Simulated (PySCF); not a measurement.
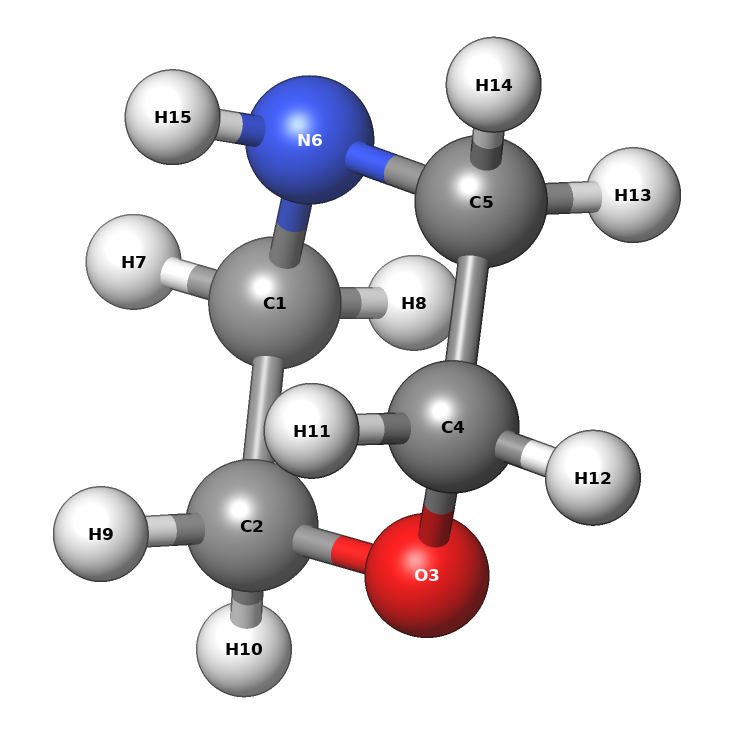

Computed geometry: PBE0-D3(BJ)/def2-SVP optimisation. No frequency run is at hand to confirm it as a minimum. Electric field gradients from the ground-state density, PBE0/pcSseg-1 (PySCF 2.14.0), non-relativistic apart from any core potentials.

Give the largest field-gradient component, the quadrupole coupling constant and the asymmetry for 17O at O3 (Q = −25.6 mb), 14N at N6 (Q = 20.44 mb), 2H at H7 (Q = 2.86 mb), 2H at H8 (Q = 2.86 mb).

| atom | V_zz (a.u.) | e²qQ/h (MHz) | η |
| --- | --- | --- | --- |
| O3 | −1.973 | 11.87 | 0.99 |
| N6 | −1.221 | −5.86 | 0.07 |
| H7 | 0.284 | 0.191 | 0.04 |
| H8 | 0.278 | 0.187 | 0.05 |

The PBE0/pcSseg-1 NMR shielding run behind this (15 atoms in its input) took 11 s on one thread of AMD EPYC 9R45, with a peak memory of 0.78 GiB. The host was shared with other jobs.
